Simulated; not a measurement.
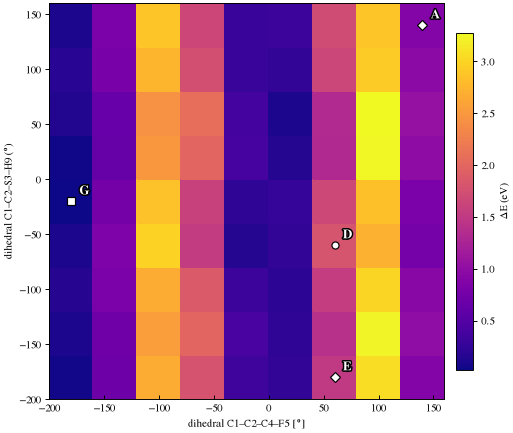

C3H5FS, SMILES CC(S)=CF. First axis: dihedral C1–C2–C4–F5. Second axis: dihedral C1–C2–S3–H9. Nothing is relaxed (all other coordinates rigid). The grid has 9 × 9 points. Points are written as (first, second). All energies are given in eV relative to the relaxed molecule at the same level. Energies and slopes of some neighbouring points disagree (a jump in structure or state, or too coarse a mesh). The dihedral twists a double bond; near 90° a spin-restricted reference is unreliable. These are results of RKS PBE-D4/def2-TZVP, not measurements.

In the figure: one coloured cell a grid point, lettered points.

### Is A the lowest point of the computed grid?

No. A lies 0.85 eV above the lowest grid point, which is at (−180°, −20°).

### Rank the lettered points by energy, lowest first.

G (0.026 eV), A (0.88 eV), E (1.50 eV), D (1.80 eV).

Time and hardware: the run behind this (10 atoms in its input) took 10 min of wall time on one thread of Arm Neoverse V2. The host was shared, so the time is rough. The program was a development build.
